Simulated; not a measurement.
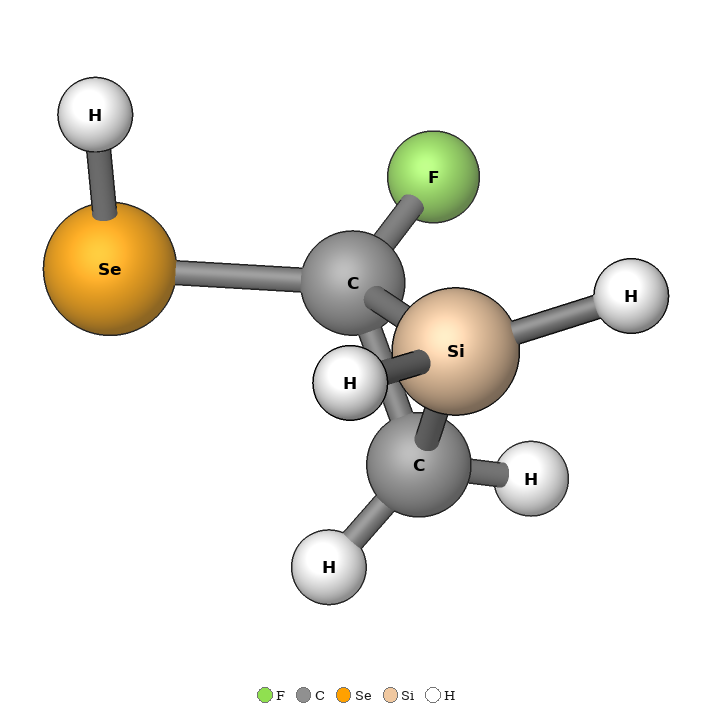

The structure as it stands in the input.

Input:

```yaml
crystal:
  periodic: [false, false, false]
  atoms:
    - {symbol: F, position_ang: [-0.710285, -0.934571, 1.563040]}
    - {symbol: C, position_ang: [0.064164, -0.410830, 0.558965]}
    - {symbol: Se, position_ang: [1.941403, -0.768226, 0.769420]}
    - {symbol: C, position_ang: [-0.454779, -0.709269, -0.847302]}
    - {symbol: Si, position_ang: [-0.478575, 1.094823, -0.394107]}
    - {symbol: H, position_ang: [2.190213, 0.298873, 1.748695]}
    - {symbol: H, position_ang: [0.226832, -1.143662, -1.570446]}
    - {symbol: H, position_ang: [-1.431247, -1.188198, -0.835866]}
    - {symbol: H, position_ang: [-1.804007, 1.673238, -0.092429]}
    - {symbol: H, position_ang: [0.539380, 2.036723, -0.897071]}
basis:
  gaussian: {orbitals: "6-31G*"}
hamiltonian: {xc: {name: r2SCAN}}
md: {timestep: 2 fs, n_steps: 30, ensemble: nvt_langevin, temperature: 700, initial_velocities: maxwell_boltzmann, friction: 0.01, seed: 489}
```

Command:

```sh
dft run in.yaml --threads 4 --pin off --events-out ev --progress --plain --max-ram 10444MiB
```

What the program printed (its end):

```
mean field -78085.09126375 eV, -2869.5741759671 hartree, gradient 2.5e-5 eV, S^2 0.000000; 0 other end points of the search recorded, 0 dependent functions left out
the calculation of the forces begins
reference -78085.09127360 eV, -2869.5741763289 hartree; 37, 37 occupied and 72, 72 virtual orbitals, 1252 factors
1252 factors; their error is unknown
mean field -78085.09126375 eV, -2869.5741759671 hartree, gradient 2.5e-5 eV, S^2 0.000000; 1 other end points of the search recorded, 0 dependent functions left out
the calculation of the forces begins
reference -78085.09127360 eV, -2869.5741763290 hartree; 37, 37 occupied and 72, 72 virtual orbitals, 1252 factors
md step    30: t =    60.00 fs  T =   545.8 K  F+E_penalty+E_count = -78085.09126375 eV  E_kin = 0.705497 eV  (51 SCF iters)
Total energy: -78085.09127360 eV, -2869.5741763290 hartree
Atom 0 at    -0.746112    -1.072800     1.507734 Å, force     0.070562     0.464648    -0.168213 eV/Å
Atom 1 at     0.085727    -0.508643     0.534734 Å, force    -0.992577     0.590887     0.835602 eV/Å
Atom 2 at     1.904884    -0.773359     0.833969 Å, force     1.715617    -2.185979    -1.414406 eV/Å
Atom 3 at    -0.307806    -0.910617    -0.874247 Å, force     2.549754     0.943072     0.104078 eV/Å
Atom 4 at    -0.331592     0.943033    -0.579932 Å, force     0.434839     0.344842     0.173834 eV/Å
Atom 5 at     2.342429     0.015878     1.928404 Å, force    -0.289483     1.269300     1.210925 eV/Å
Atom 6 at     0.453103    -1.499320    -1.394766 Å, force    -0.264861     0.252855    -0.507307 eV/Å
Atom 7 at    -1.228108    -1.356391    -0.826582 Å, force    -2.551698    -1.330929    -0.103219 eV/Å
Atom 8 at    -1.552416     1.690372    -0.191926 Å, force    -0.194264    -0.125324    -0.413535 eV/Å
Atom 9 at     0.812731     1.768560    -1.119919 Å, force    -0.477889    -0.223373     0.282240 eV/Å
Dipole moment:    -0.076018     0.302893    -0.219266 e Å
```

The calculation finished and met its thresholds.

The run behind this (10 atoms in its input) took 87 s (wall time) on 4 threads (processor not recorded). The program was a development build.
